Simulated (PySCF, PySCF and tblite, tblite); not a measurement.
**cyclopentene (C₅H₈): conformers and averaged spectra**

Which conformers does cyclopentene (C₅H₈) (`C1=CCCC1`) populate, and what do their averaged NMR parameters look like?

Programs: PySCF 2.14.0 with density-fitted response routines of our own, and tblite 0.8.0. All values are computed, except where a source is named. Atoms count from 0 throughout.

### Step 1. The starting structure

13 atoms, charge 0, multiplicity 1; geometry from: MMFF94s geometry.

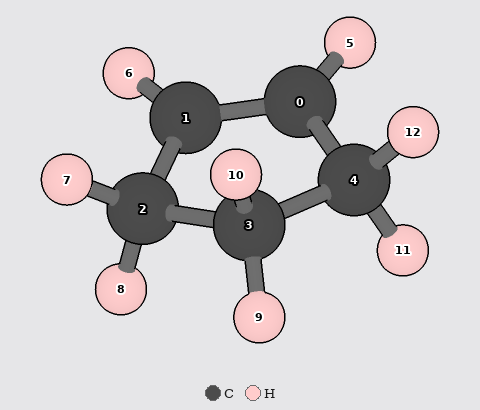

The starting geometry (carbon dark grey, hydrogen pink), atoms numbered.

### Step 2. GFN2-xTB relaxation, conformer 1

Job settings and geometry (Å):

```
{"job": {"xc": "GFN2-xTB", "basis": "xTB", "kind": "relax"}, "charge": 0, "multiplicity": 1}
C      0.999200     0.806300    -0.428800
C      1.282700    -0.387000     0.069500
C      0.080700    -1.103500     0.578900
C     -1.070100    -0.260400    -0.018100
C     -0.473000     1.094800    -0.344700
H      1.711900     1.507500    -0.822100
H      2.287900    -0.794100     0.150600
H      0.034600    -2.128800     0.224500
H      0.055900    -1.101900     1.671300
H     -1.919400    -0.186700     0.685200
H     -1.448000    -0.748600    -0.925000
H     -0.678200     1.830400     0.433300
H     -0.868400     1.472600    -1.292300
```

Launch:

```sh
$ OMP_NUM_THREADS=1 python ens_run.py task.json out
```

One launch serves the whole session.

The log of the run:

```text
step      E/eV     max force
  0    -401.62355    1.130
  1    -401.64536    0.192
  2    -401.64767    0.138
  3    -401.65039    0.135
  4    -401.65151    0.140
  5    -401.65225    0.057
  6    -401.65271    0.047
  7    -401.65307    0.047
  8    -401.65331    0.037
  9    -401.65331    0.037
 10    -401.65337    0.020
 11    -401.65341    0.018
 12    -401.65342    0.014
 13    -401.65346    0.015
 14    -401.65348    0.012
 15    -401.65350    0.011
 16    -401.65351    0.009
 17    -401.65352    0.009
 18    -401.65353    0.008
 19    -401.65354    0.007
 20    -401.65355    0.008
 21    -401.65356    0.010
 22    -401.65357    0.009
 23    -401.65358    0.010
 24    -401.65359    0.011
 25    -401.65360    0.012
 26    -401.65362    0.013
 27    -401.65365    0.012
 28    -401.65368    0.014
 29    -401.65372    0.020
 30    -401.65377    0.024
 31    -401.65381    0.016
 32    -401.65385    0.017
 33    -401.65388    0.020
 34    -401.65392    0.022
 35    -401.65394    0.018
 36    -401.65396    0.007
 37    -401.65396    0.005
 38    -401.65396    0.007
 39    -401.65397    0.007
 40    -401.65397    0.004
 41    -401.65397    0.002
```

Gain 0.030 eV; displacement 0.04 Å root mean square.

### Step 3. Shieldings, conformer 1: KT2/pcSseg-1 in chloroform

Job settings and geometry (Å):

```
{"job": {"xc": "KT2", "basis": "pcSseg-1", "solvent": "chloroform", "kind": "nmr", "pop": true}, "charge": 0, "multiplicity": 1}
C      1.000680     0.809793    -0.416567
C      1.296243    -0.377107     0.081891
C      0.076947    -1.109548     0.556732
C     -1.086995    -0.269092     0.002636
C     -0.471467     1.091310    -0.369767
H      1.699011     1.533735    -0.800330
H      2.280493    -0.802072     0.180084
H      0.050489    -2.139856     0.198702
H      0.065809    -1.141692     1.650219
H     -1.897631    -0.168158     0.722127
H     -1.489477    -0.745837    -0.891711
H     -0.680758     1.850065     0.390037
H     -0.847732     1.468945    -1.321782
```

The log of the run:

```text
coarse grid: 10392 points
cycle   1  E = -198.7047333498  dE =  4.564e-01  |g| = 4.764e-01  |ddm| = 3.164e+00
cycle   2  E = -198.6317645758  dE =  7.297e-02  |g| = 7.153e-01  |ddm| = 1.106e+00
cycle   3  E = -198.7713956197  dE = -1.396e-01  |g| = 5.029e-02  |ddm| = 7.092e-01
cycle   4  E = -198.7719430146  dE = -5.474e-04  |g| = 9.054e-03  |ddm| = 6.078e-02
cycle   5  E = -198.7719536787  dE = -1.066e-05  |g| = 6.448e-03  |ddm| = 1.428e-02
cycle   6  E = -198.7719645724  dE = -1.089e-05  |g| = 3.137e-04  |ddm| = 6.035e-03
cycle   7  E = -198.7719645977  dE = -2.535e-08  |g| = 8.507e-05  |ddm| = 3.369e-04
final grid: 99016 points
cycle   8  E = -198.7734559943  dE = -1.685e-04  |g| = 1.191e-02  |ddm| = 5.317e-02
cycle   9  E = -198.7734124300  dE =  4.356e-05  |g| = 1.730e-02  |ddm| = 2.459e-02
cycle  10  E = -198.7734923504  dE = -7.992e-05  |g| = 9.521e-04  |ddm| = 1.593e-02
cycle  11  E = -198.7734925384  dE = -1.880e-07  |g| = 2.724e-04  |ddm| = 1.124e-03
cycle  12  E = -198.7734925556  dE = -1.722e-08  |g| = 1.078e-04  |ddm| = 3.370e-04
cycle  13  E = -198.7734925585  dE = -2.874e-09  |g| = 2.451e-05  |ddm| = 1.022e-04
cycle  14  E = -198.7734925586  dE = -1.586e-10  |g| = 5.272e-06  |ddm| = 2.481e-05
converged SCF energy = -198.7734925586

GIAO shielding tensors (ppm)
atom      isotropic    diamagn.    paramagn.     s11        s22        s33       span
  0 C       57.801     254.266    -196.465    -37.137     69.253    141.288    178.425
  1 C       57.800     254.260    -196.461    -37.124     69.242    141.281    178.404
  2 C      148.176     248.450    -100.275    124.670    151.332    168.525     43.855
  3 C      160.822     247.658     -86.836    135.478    173.428    173.560     38.082
  4 C      148.178     248.453    -100.275    124.694    151.317    168.522     43.828
  5 H       25.700      31.266      -5.566     24.414     25.146     27.540      3.126
  6 H       25.699      31.267      -5.568     24.416     25.145     27.538      3.121
  7 H       28.999      29.669      -0.670     24.731     27.270     34.995     10.264
  8 H       28.982      29.679      -0.697     24.673     27.178     35.094     10.421
  9 H       29.575      29.851      -0.276     25.319     27.860     35.546     10.227
 10 H       29.846      30.279      -0.434     24.325     28.527     36.686     12.361
 11 H       28.982      29.676      -0.694     24.670     27.183     35.091     10.421
 12 H       28.998      29.667      -0.669     24.731     27.266     34.997     10.266
```

Wall time 8.8 s (1 thread of Arm Neoverse V1, shared host); peak memory 0.57 GiB.

This run: HOMO -5.76 eV, LUMO -0.26 eV; dipole 0.27 D.

### Step 4. Single-point energy, conformer 1: PBE0/def2-SVP in chloroform

The job, as its differences from that of step 3:

```diff
@@ -1,2 +1,2 @@
-{"job": {"xc": "KT2", "basis": "pcSseg-1", "solvent": "chloroform", "kind": "nmr", "pop": true}, "charge": 0, "multiplicity": 1}
+{"job": {"xc": "PBE0", "basis": "def2-SVP", "solvent": "chloroform", "kind": "sp"}, "charge": 0, "multiplicity": 1}
 C      1.000680     0.809793    -0.416567
```

The log of the run:

```text
coarse grid: 10392 points
cycle   1  E = -194.8852294856  dE =  5.620e-01  |g| = 3.277e-01  |ddm| = 3.620e+00
cycle   2  E = -194.8830010504  dE =  2.228e-03  |g| = 3.555e-01  |ddm| = 7.600e-01
cycle   3  E = -194.9168498610  dE = -3.385e-02  |g| = 2.395e-02  |ddm| = 4.017e-01
cycle   4  E = -194.9169654464  dE = -1.156e-04  |g| = 7.951e-03  |ddm| = 3.270e-02
cycle   5  E = -194.9169788526  dE = -1.341e-05  |g| = 3.378e-03  |ddm| = 1.234e-02
cycle   6  E = -194.9169818412  dE = -2.989e-06  |g| = 1.099e-04  |ddm| = 3.807e-03
final grid: 99016 points
cycle   7  E = -194.9480268800  dE = -2.538e-05  |g| = 6.795e-03  |ddm| = 2.985e-02
cycle   8  E = -194.9480235528  dE =  3.327e-06  |g| = 7.831e-03  |ddm| = 1.524e-02
cycle   9  E = -194.9480397106  dE = -1.616e-05  |g| = 2.792e-04  |ddm| = 8.102e-03
cycle  10  E = -194.9480397281  dE = -1.750e-08  |g| = 9.510e-05  |ddm| = 4.616e-04
cycle  11  E = -194.9480397302  dE = -2.194e-09  |g| = 2.833e-05  |ddm| = 1.231e-04
cycle  12  E = -194.9480397304  dE = -2.018e-10  |g| = 1.100e-06  |ddm| = 3.721e-05
converged SCF energy = -194.9480397304
```

Run time: 3.4 s. Hardware: 1 thread of Arm Neoverse V1, shared host; peak memory 0.61 GiB.

Key values: HOMO -6.80 eV, LUMO 0.90 eV; dipole 0.24 D.

### Step 5. Couplings, conformer 1: B3LYP/6-31G*+pcJ-1

The job, as its differences from that of step 4:

```diff
@@ -1,2 +1,2 @@
-{"job": {"xc": "PBE0", "basis": "def2-SVP", "solvent": "chloroform", "kind": "sp"}, "charge": 0, "multiplicity": 1}
+{"job": {"xc": "B3LYP", "basis": {"default": "6-31G*", "H": "pcJ-1"}, "nuclei": ["H", "F", "P", "Si", "B"], "kind": "j"}, "charge": 0, "multiplicity": 1}
 C      1.000680     0.809793    -0.416567
```

The log of the run:

```text
coarse grid: 10392 points
cycle   1  E = -195.3212924075  dE =  5.677e-01  |g| = 4.289e-01  |ddm| = 2.992e+00
cycle   2  E = -195.3005278535  dE =  2.076e-02  |g| = 5.218e-01  |ddm| = 9.365e-01
cycle   3  E = -195.3737837309  dE = -7.326e-02  |g| = 3.345e-02  |ddm| = 5.486e-01
cycle   4  E = -195.3740075471  dE = -2.238e-04  |g| = 1.118e-02  |ddm| = 4.440e-02
cycle   5  E = -195.3740331000  dE = -2.555e-05  |g| = 5.157e-03  |ddm| = 1.567e-02
cycle   6  E = -195.3740400666  dE = -6.967e-06  |g| = 1.331e-04  |ddm| = 5.504e-03
final grid: 99016 points
cycle   7  E = -195.3357301119  dE = -3.396e-05  |g| = 6.064e-03  |ddm| = 2.037e-02
cycle   8  E = -195.3357250521  dE =  5.060e-06  |g| = 7.570e-03  |ddm| = 1.276e-02
cycle   9  E = -195.3357401577  dE = -1.511e-05  |g| = 3.034e-04  |ddm| = 7.271e-03
cycle  10  E = -195.3357401762  dE = -1.851e-08  |g| = 1.289e-04  |ddm| = 4.500e-04
cycle  11  E = -195.3357401800  dE = -3.807e-09  |g| = 4.741e-05  |ddm| = 1.626e-04
cycle  12  E = -195.3357401805  dE = -4.902e-10  |g| = 1.809e-05  |ddm| = 5.437e-05
converged SCF energy = -195.3357401805

Indirect spin-spin couplings (Hz)
  i      j    bonds     total        FC       PSO       DSO        SD
  5 H    6 H    3      6.317     6.936     0.494    -1.112         -
  5 H    7 H    4     -2.884    -2.190     1.290    -1.984         -
  5 H    8 H    4     -4.294    -3.618     1.195    -1.870         -
  5 H    9 H    4     -0.515     0.141     1.360    -2.016         -
  5 H   10 H    4     -0.748    -0.183     1.120    -1.685         -
  5 H   11 H    3      2.455     2.755     0.805    -1.105         -
  5 H   12 H    3      3.396     3.551     0.574    -0.728         -
  6 H    7 H    3      3.393     3.547     0.574    -0.728         -
  6 H    8 H    3      2.455     2.756     0.806    -1.107         -
  6 H    9 H    4     -0.512     0.144     1.361    -2.017         -
  6 H   10 H    4     -0.749    -0.184     1.119    -1.684         -
  6 H   11 H    4     -4.286    -3.610     1.196    -1.872         -
  6 H   12 H    4     -2.898    -2.204     1.289    -1.983         -
  7 H    8 H    2    -17.342   -17.042     1.980    -2.280         -
  7 H    9 H    3      0.703     1.233     1.127    -1.657         -
  7 H   10 H    3     11.579    11.419    -0.174     0.334         -
  7 H   11 H    4      3.718     4.358     1.391    -2.031         -
  8 H    9 H    3     10.280    10.144    -0.092     0.227         -
  8 H   10 H    3      9.211    10.018     1.681    -2.488         -
  8 H   11 H    4      5.366     5.539     0.241    -0.414         -
  8 H   12 H    4      3.740     4.380     1.392    -2.032         -
  9 H   10 H    2    -13.448   -13.083     1.958    -2.322         -
  9 H   11 H    3     10.275    10.140    -0.092     0.227         -
  9 H   12 H    3      0.708     1.239     1.129    -1.659         -
 10 H   11 H    3      9.188     9.994     1.680    -2.486         -
 10 H   12 H    3     11.597    11.436    -0.175     0.336         -
 11 H   12 H    2    -17.357   -17.057     1.980    -2.279         -
```

Wall time 9.4 s (1 thread of Arm Neoverse V1, shared host); peak memory 0.81 GiB.

Key values: HOMO -6.39 eV, LUMO 0.95 eV; dipole 0.12 D.

### Step 6. Excited states, conformer 1: PBE0/def2-SVPD in chloroform

The job, as its differences from that of step 5:

```diff
@@ -1,2 +1,2 @@
-{"job": {"xc": "B3LYP", "basis": {"default": "6-31G*", "H": "pcJ-1"}, "nuclei": ["H", "F", "P", "Si", "B"], "kind": "j"}, "charge": 0, "multiplicity": 1}
+{"job": {"xc": "PBE0", "basis": "def2-SVPD", "nstates": 6, "ntriplets": 0, "solvent": "chloroform", "kind": "uv"}, "charge": 0, "multiplicity": 1}
 C      1.000680     0.809793    -0.416567
```

The log of the run:

```text
coarse grid: 10392 points
cycle   1  E = -194.8922262522  dE =  5.546e-01  |g| = 3.419e-01  |ddm| = 5.300e+00
cycle   2  E = -194.8854584710  dE =  6.768e-03  |g| = 3.898e-01  |ddm| = 1.460e+00
cycle   3  E = -194.9263199864  dE = -4.086e-02  |g| = 2.521e-02  |ddm| = 7.205e-01
cycle   4  E = -194.9264552676  dE = -1.353e-04  |g| = 7.184e-03  |ddm| = 9.502e-02
cycle   5  E = -194.9264657893  dE = -1.052e-05  |g| = 3.240e-03  |ddm| = 2.159e-02
cycle   6  E = -194.9264685062  dE = -2.717e-06  |g| = 1.377e-04  |ddm| = 6.260e-03
final grid: 99016 points
cycle   7  E = -194.9574718800  dE = -3.001e-05  |g| = 7.038e-03  |ddm| = 9.989e-02
cycle   8  E = -194.9574669794  dE =  4.901e-06  |g| = 8.399e-03  |ddm| = 2.826e-02
cycle   9  E = -194.9574855953  dE = -1.862e-05  |g| = 2.728e-04  |ddm| = 1.550e-02
cycle  10  E = -194.9574856121  dE = -1.675e-08  |g| = 8.858e-05  |ddm| = 1.100e-03
cycle  11  E = -194.9574856138  dE = -1.682e-09  |g| = 3.955e-05  |ddm| = 2.379e-04
cycle  12  E = -194.9574856142  dE = -3.956e-10  |g| = 1.092e-06  |ddm| = 8.949e-05
converged SCF energy = -194.9574856142

Static polarisability (au): isotropic 69.934, principal 56.739 70.076 82.988

Singlet excitations
state   eV       nm        f      main configurations
  1   6.5756    188.6   0.00529   H->L+1 0.98
  2   6.8857    180.1   0.30479   H->L 0.96
  3   7.4961    165.4   0.00031   H->L+2 0.99
  4   7.4999    165.3   0.02051   H->L+3 0.95
  5   7.8893    157.2   0.05023   H->L+4 0.98
  6   8.2662    150.0   0.02264   H->L+5 0.96
```

It took 13 s on 1 thread of Arm Neoverse V1, shared host; peak memory 0.8 GiB.

This run: HOMO -6.84 eV, LUMO 0.70 eV; dipole 0.30 D; S1 6.58 eV.

(Part 1 of 2 ends here.)
